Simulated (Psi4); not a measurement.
**Single-point calculation of SiSbNH6O**

SiSbNH6O, computed with PBE0/def2-TZVP, RKS, core potentials def2 (Psi4 1.11).

The geometry comes from this level: PBE0-D4/def2-TZVP.

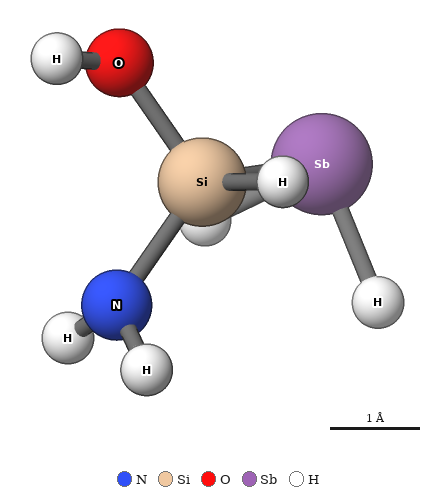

Figure 1. The structure as given in the input (ball-and-stick view, seen at a tilt). Sticks mark near contacts. Bond lengths as drawn: H–N 1.01 Å, H–O 0.96 Å, H–Sb 1.71 Å, H–Si 1.49 Å, N–Si 1.71 Å, O–Si 1.65 Å and Sb–Si 2.58 Å.

**Input file (calc.py)**
```python
import psi4

psi4.set_memory('1600 MB')
psi4.set_num_threads(1)
psi4.core.set_output_file('output.dat', False)

mol = psi4.geometry("""
N     -1.201600    -0.243800    -0.809800
Si     0.337100    -0.566600    -0.125200
O      0.200300    -1.620600     1.136300
Sb     1.615900     1.379000     0.976900
H     -1.276600    -0.141200    -1.809300
H     -1.865900     0.345400    -0.333300
H      1.126500    -1.130900    -1.257000
H     -0.390900    -2.363600     0.991700
H      0.154000     1.953800     1.654600
H      1.384300     2.337400    -0.421900
units angstrom
symmetry c1
""")

psi4.set_options({
    'basis': 'def2-TZVP',
    'scf_type': 'df',
    'scf_initial_accelerator': 'none',
})

e_tot = psi4.energy('PBE0')
print(f'total energy {e_tot:.8f} hartree = {e_tot * 27.211386:.5f} eV')
for k, v in sorted(psi4.core.scalar_variables().items()):
    print(f'{k:45s} {v:18.10f}')
```

Launch command:
```bash
python calc.py
```

**Output**
```
=> Loading Basis Set <=

    Name: DEF2-TZVP
    Role: ORBITAL
    Keyword: BASIS

    !!!  WARNING: ECP capability is in beta. Please check occupations closely.  !!!

         ---------------------------------------------------------
                                   SCF
                              RKS Reference
                        1 Threads,   1525 MiB Core
         ---------------------------------------------------------

  ==> Geometry <==

    Molecular point group: c1
    Full point group: C1

    Geometry (in Angstrom), charge = 0, multiplicity = 1:

       Center              X                  Y                   Z               Mass
    ------------   -----------------  -----------------  -----------------  -----------------
         N           -2.230671707738    -0.906488145466    -1.460110766132    14.003074004430
         SI          -0.691971707738    -1.229288145466    -0.775510766132    27.976926534650
         O           -0.828771707738    -2.283288145466     0.485989233868    15.994914619570
         SB           0.586828292262     0.716311854534     0.326589233868   120.903812000000
         H           -2.305671707738    -0.803888145466    -2.459610766132     1.007825032230
         H           -2.894971707738    -0.317288145466    -0.983610766132     1.007825032230
         H            0.097428292262    -1.793588145466    -1.907310766132     1.007825032230
         H           -1.419971707738    -3.026288145466     0.341389233868     1.007825032230
         H           -0.875071707738     1.291111854534     1.004289233868     1.007825032230
         H            0.355228292262     1.674711854534    -1.072210766132     1.007825032230

  Running in c1 symmetry.

  Rotational constants: A =      0.20285  B =      0.04467  C =      0.03911 [cm^-1]
  Rotational constants: A =   6081.28205  B =   1339.20752  C =   1172.43355 [MHz]
  Nuclear repulsion =  266.480582976384653

  Charge       = 0
  Multiplicity = 1
  Electrons    = 58
  Nalpha       = 29
  Nbeta        = 29

  ==> Algorithm <==

  SCF Algorithm Type is DF.
  DIIS enabled.
  MOM disabled.
  Fractional occupation disabled.
  Guess Type is SAD.
  Energy threshold   = 1.00e-06
  Density threshold  = 1.00e-06
  Integral threshold = 1.00e-12

  ==> Primary Basis <==

  Basis Set: DEF2-TZVP
    Blend: DEF2-TZVP
    Number of shells: 75
    Number of basis functions: 185
    Number of Cartesian functions: 209
    Spherical Harmonics?: true
    Max angular momentum: 3

  Core potential: DEF2-TZVP
    Number of shells: 4
    Number of ECP primitives: 18
    Number of ECP core electrons: 28
    Max angular momentum: 3

  ==> DFT Potential <==

   => LibXC <=

    Version 7.1.2

   => Composite Functional: PBE0 <=

    PBE0 Hyb-GGA Exchange-Correlation Functional

    Deriv               =              1
    GGA                 =           TRUE
    Meta                =          FALSE

    Exchange Hybrid     =           TRUE
    MP2 Hybrid          =          FALSE

   => Exchange Functionals <=

    0.7500   Perdew, Burke & Ernzerhof

   => Exact (HF) Exchange <=

    0.2500               HF

   => Correlation Functionals <=

    1.0000   Perdew, Burke & Ernzerhof

   => LibXC Density Thresholds  <==

    XC_HYB_GGA_XC_PBEH:  1.00E-15

   => Molecular Quadrature <=

    Radial Scheme          =       TREUTLER
    Pruning Scheme         =           NONE
    Nuclear Scheme         =       TREUTLER

    Blocking Scheme        =         OCTREE
    BS radius alpha        =              1
    Pruning alpha          =              1
    Radial Points          =             75
    Spherical Points       =            302
    Total Points           =         215691
    Total Blocks           =           1662
    Max Points             =            256
    Max Functions          =            177
    Weights Tolerance      =       1.00E-15

   => Loading Basis Set <=

    Name: (DEF2-TZVP AUX)
    Role: JKFIT
    Keyword: DF_BASIS_SCF

  ==> Integral Setup <==

  DFHelper Memory: AOs need 0.160 GiB; user supplied 0.321 GiB.
  SCF_SUBTYPE=INCORE selected. In-core MEM_DF algorithm will be used.
  Using in-core AOs.

  ==> MemDFJK: Density-Fitted J/K Matrices <==

    J tasked:                   Yes
    K tasked:                   Yes
    wK tasked:                   No
    Memory [MiB]:               328
    Algorithm:                 Core
    Schwarz Cutoff:           1E-12
    Mask sparsity (%):       3.9445
    Fitting Condition:        1E-10

   => Auxiliary Basis Set <=

  Basis Set: (DEF2-TZVP AUX)
    Blend: DEF2-UNIVERSAL-JKFIT
    Number of shells: 170
    Number of basis functions: 608
    Number of Cartesian functions: 770
    Spherical Harmonics?: true
    Max angular momentum: 5

  Cached 100.0% of DFT collocation blocks in 0.797 [GiB].

  Minimum eigenvalue in the overlap matrix is 1.2853236481E-03.
  Reciprocal condition number of the overlap matrix is 1.9959591452E-04.
    Using symmetric orthogonalization.

  ==> Pre-Iterations <==

  SCF Guess: Superposition of Atomic Densities via on-the-fly atomic UHF (no occupation information).

   -------------------------
    Irrep   Nso     Nmo
   -------------------------
     A        185     185
   -------------------------
    Total     185     185
   -------------------------

  ==> Iterations <==

                           Total Energy        Delta E     RMS |[F,P]|

   @DF-RKS iter SAD:  -661.33204711227404   -6.61332e+02   0.00000e+00
   @DF-RKS iter   1:  -662.61012445500819   -1.27808e+00   6.58794e-03 DIIS
   @DF-RKS iter   2:  -662.31267877103062    2.97446e-01   8.13366e-03 DIIS
   @DF-RKS iter   3:  -663.19329915431342   -8.80620e-01   1.16511e-03 DIIS
   @DF-RKS iter   4:  -663.21117878514224   -1.78796e-02   3.62747e-04 DIIS
   @DF-RKS iter   5:  -663.21253412217231   -1.35534e-03   9.41341e-05 DIIS
   @DF-RKS iter   6:  -663.21263289929902   -9.87771e-05   3.90405e-05 DIIS
   @DF-RKS iter   7:  -663.21265141655249   -1.85173e-05   7.37441e-06 DIIS
   @DF-RKS iter   8:  -663.21265217523842   -7.58686e-07   1.74780e-06 DIIS
   @DF-RKS iter   9:  -663.21265222518821   -4.99498e-08   3.60979e-07 DIIS
  Energy and wave function converged.

  ==> Post-Iterations <==

   Electrons on quadrature grid:
      Ntotal   =   57.9998904588 ; deviation = -1.095e-04

    Orbital Energies [Eh]
    ---------------------

    Doubly Occupied:

       1A    -66.267131     2A    -19.205799     3A    -14.368293
       4A     -5.743788     5A     -5.343054     6A     -3.963310
       7A     -3.961864     8A     -3.958115     9A     -3.677449
      10A     -3.676979    11A     -3.676639    12A     -1.302114
      13A     -1.300699    14A     -1.297741    15A     -1.296675
      16A     -1.294691    17A     -1.031721    18A     -0.879212
      19A     -0.599936    20A     -0.550398    21A     -0.516890
      22A     -0.494910    23A     -0.406224    24A     -0.385255
      25A     -0.343414    26A     -0.342317    27A     -0.307850
      28A     -0.295370    29A     -0.243342

    Virtual:

      30A     -0.003071    31A      0.003351    32A      0.027521
      33A      0.031742    34A      0.041222    35A      0.082762
      36A      0.088756    37A      0.096655    38A      0.125556
      39A      0.130383    40A      0.138319    41A      0.153642
      42A      0.176102    43A      0.191757    44A      0.207410
      45A      0.239666    46A      0.253846    47A      0.268708
      48A      0.280785    49A      0.309686    50A      0.325620
      51A      0.340815    52A      0.358135    53A      0.365909
      54A      0.391798    55A      0.415042    56A      0.439206
      57A      0.445130    58A      0.456189    59A      0.461032
      60A      0.492297    61A      0.503296    62A      0.512116
      63A      0.521305    64A      0.550703    65A      0.580656
      66A      0.584222    67A      0.601281    68A      0.635249
      69A      0.674361    70A      0.750176    71A      0.759285
      72A      0.779399    73A      0.784452    74A      0.823328
      75A      0.827817    76A      0.847731    77A      0.869215
      78A      0.940826    79A      0.967939    80A      0.986227
      81A      0.997025    82A      1.019793    83A      1.040671
      84A      1.060662    85A      1.078226    86A      1.095819
      87A      1.161194    88A      1.179073    89A      1.212629
      90A      1.235914    91A      1.245511    92A      1.262150
      93A      1.286886    94A      1.295566    95A      1.305323
      96A      1.316997    97A      1.336671    98A      1.380112
      99A      1.401772   100A      1.430366   101A      1.500908
     102A      1.522296   103A      1.559839   104A      1.581007
     105A      1.610717   106A      1.637497   107A      1.697662
     108A      1.705195   109A      1.723375   110A      1.767172
     111A      1.788948   112A      1.804681   113A      1.880916
     114A      1.903091   115A      1.935722   116A      1.971468
     117A      1.987632   118A      2.005258   119A      2.021799
     120A      2.084780   121A      2.139719   122A      2.194337
     123A      2.230706   124A      2.275324   125A      2.291794
     126A      2.330496   127A      2.391917   128A      2.412479
     129A      2.439673   130A      2.446861   131A      2.469483
     132A      2.478276   133A      2.523104   134A      2.528161
     135A      2.564543   136A      2.590401   137A      2.621758
     138A      2.646412   139A      2.725534   140A      2.753062
     141A      2.786345   142A      2.819319   143A      2.828051
     144A      2.895978   145A      2.959398   146A      3.154051
     147A      3.286993   148A      3.422883   149A      3.743803
     150A      3.841227   151A      4.125781   152A      4.144571
     153A      4.295985   154A      4.337210   155A      4.444248
     156A      4.720819   157A      4.763282   158A      4.853225
     159A      5.019821   160A      5.058070   161A      5.164124
     162A      5.175456   163A      5.217891   164A      5.245512
     165A      5.328226   166A      5.441040   167A      5.477043
     168A      5.701902   169A      6.212343   170A      6.334690
     171A      6.418364   172A      6.517204   173A      6.588128
     174A      6.607426   175A      6.674951   176A      6.984298
     177A      7.046294   178A     11.352075   179A     31.790221
     180A     39.246409   181A     39.256229   182A     39.297460
     183A     40.195266   184A     43.580902   185A    112.995844

    Final Occupation by Irrep:
              A
    DOCC [    29 ]
    NA   [    29 ]
    NB   [    29 ]

  @DF-RKS Final Energy:  -663.21265222518821

   => Energetics <=

    Nuclear Repulsion Energy =            266.4805829763846532
    One-Electron Energy =               -1534.9038190460491933
    Two-Electron Energy =                 649.1496723412359415
    DFT Exchange-Correlation Energy =     -43.9390884967594602
    Empirical Dispersion Energy =           0.0000000000000000
    VV10 Nonlocal Energy =                  0.0000000000000000
    Total Energy =                       -663.2126522251882079

Computation Completed

Properties will be evaluated at   0.000000,   0.000000,   0.000000 [a0]

Properties computed using the SCF density matrix

 Multipole Moments:

 ------------------------------------------------------------------------------------
     Multipole            Electronic (a.u.)      Nuclear  (a.u.)        Total (a.u.)
 ------------------------------------------------------------------------------------

 L = 1.  Multiply by 2.5417464519 to convert [e a0] to [Debye]
 Dipole X            :         47.4502848          -48.1473097           -0.6970249
 Dipole Y            :         53.3645028          -53.5204689           -0.1559661
 Dipole Z            :         27.3426625          -27.8839000           -0.5412375
 Magnitude           :                                                    0.8961624

 ------------------------------------------------------------------------------------

	total time  =          9 seconds =       0.15 minutes
```

**Standard output**
```
total energy -663.21265223 hartree = -18046.93548 eV
CURRENT ENERGY                                   -663.2126522252
CURRENT REFERENCE ENERGY                         -663.2126522252
DD SOLVATION ENERGY                                 0.0000000000
DFT FUNCTIONAL TOTAL ENERGY                      -663.2126522252
DFT TOTAL ENERGY                                 -663.2126522252
DFT VV10 ENERGY                                     0.0000000000
DFT XC ENERGY                                     -43.9390884968
GRID ELECTRONS ALPHA                               28.9999452294
GRID ELECTRONS BETA                                28.9999452294
GRID ELECTRONS TOTAL                               57.9998904588
NUCLEAR REPULSION ENERGY                          266.4805829764
ONE-ELECTRON ENERGY                             -1534.9038190460
PCM POLARIZATION ENERGY                             0.0000000000
PE ENERGY                                           0.0000000000
SCF ITERATION ENERGY                             -663.2126522252
SCF ITERATIONS                                      9.0000000000
SCF TOTAL ENERGY                                 -663.2126522252
TWO-ELECTRON ENERGY                               649.1496723412
XC GRID RADIAL POINTS                              75.0000000000
XC GRID SPHERICAL POINTS                          302.0000000000
XC GRID TOTAL POINTS                           215691.0000000000
```

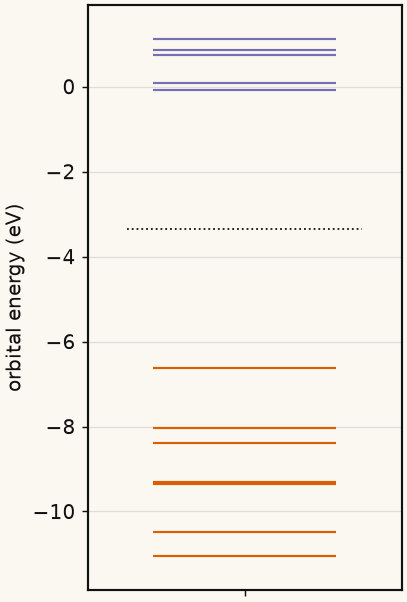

Figure 2. Orbital energies near the frontier; the dotted line parts filled from empty levels, and levels within 0.02 eV of each other stand side by side. Highest filled −6.62 eV, lowest empty −0.08 eV, 6.54 eV apart.

**Key numbers**

- outcome: converged
- total energy: −663.212652 hartree
- basis functions: 185
- HOMO: −6.62 eV
- LUMO: −0.08 eV
- dipole moment: 2.28 D
- hardware: 1 thread of Intel Xeon (Granite Rapids), 16 GiB of memory available, shared host
- wall time: 11 s
- peak memory: 1.2 GiB
